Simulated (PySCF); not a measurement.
C4H10Zn, SMILES `CC[Zn]CC`.

Method: BP86/def2-SVP; geometry: GFN2-xTB; program: PySCF. No frequency check shows the geometry to be a minimum. GFN2-xTB bond lengths at metals and heavier atoms can be off by up to 0.1 Å and shapes distorted, which carries into these values.

Coordinates in Å:

```
C1      -3.0070    0.1279   -0.3488
C2      -1.8425   -0.7053    0.1879
Zn3      0.0159    0.2217    0.1451
C4       2.0375    0.6114   -0.0933
C5       2.7666   -0.7288   -0.2020
H6      -3.1719    1.0149    0.2601
H7      -2.8281    0.4477   -1.3741
H8      -3.9297   -0.4575   -0.3403
H9      -2.0881   -1.0281    1.2013
H10     -1.7654   -1.6165   -0.4112
H11      2.4646    1.1764    0.7353
H12      2.2338    1.1910   -0.9962
H13      2.3975   -1.3155   -1.0435
H14      2.6449   -1.3208    0.7050
H15      3.8373   -0.5731   -0.3535
```

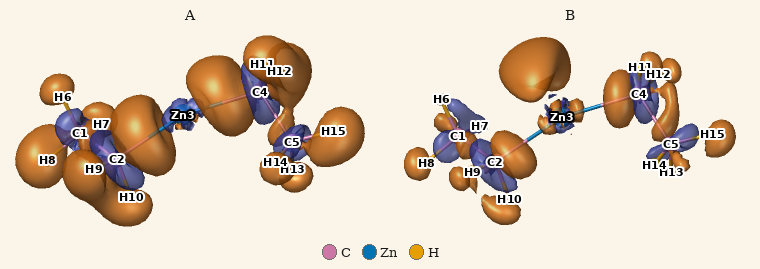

The two Fukui functions at ±0.015 e/Å³ (orange positive, blue negative).

Which panel is f⁻ (electron removed) and which f⁺ (electron added)?

A is f⁻, B is f⁺. f⁻ (Hirshfeld-condensed) is largest on Zn3 (0.19), C4 (0.13) and C2 (0.12); the vertical ionisation energy is 8.06 eV (the stability of the cation's solution wasn't checked). f⁺ (Hirshfeld-condensed) is largest on Zn3 (0.41); the vertical electron affinity is −1.30 eV (the stability of the anion's solution wasn't checked; negative, but this basis has no diffuse functions, so it doesn't show that the anion is unbound).

What chemical potential and hardness follow from the two energies?

μ = −(I + A)/2 = −3.38 eV and η = I − A = 9.36 eV.

The PySCF run behind this (15 atoms in its input) needed 1.8 min of wall time on one thread of Intel Xeon Platinum 8259CL (Skylake/Cascade Lake). The host was shared with other jobs, which can slow a run.
